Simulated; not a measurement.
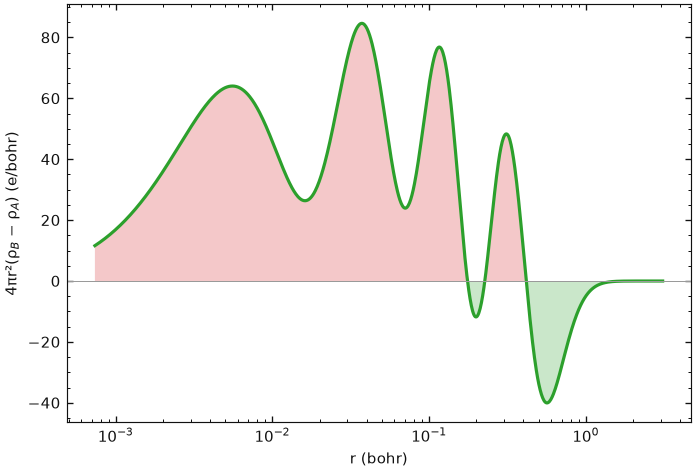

Two nuclei with the same 52 electrons, [Kr] 4d10 4f6 (high spin), were computed: Er¹⁶⁺; U⁴⁰⁺. Theory: scalar-relativistic Kohn-Sham, PBEsol, spin-polarised, spherical densities, point nucleus (computed with the in-house radial solver).

The plot shows the radial density of run B less that of run A; on the logarithmic r axis, areas aren't charges.

### Assign A and B and describe the change of the density.

A is Er¹⁶⁺; B is U⁴⁰⁺. B holds 14 electrons more than A where the difference is positive (most at r = 0.037 bohr) and 14 electrons fewer where it is negative (most at r = 0.57 bohr), with no net change. The larger nuclear charge draws every shell in.

Of two timed runs behind this, the shorter took 0.22 s of wall time and the longer 0.23 s, on one thread (processor not recorded).
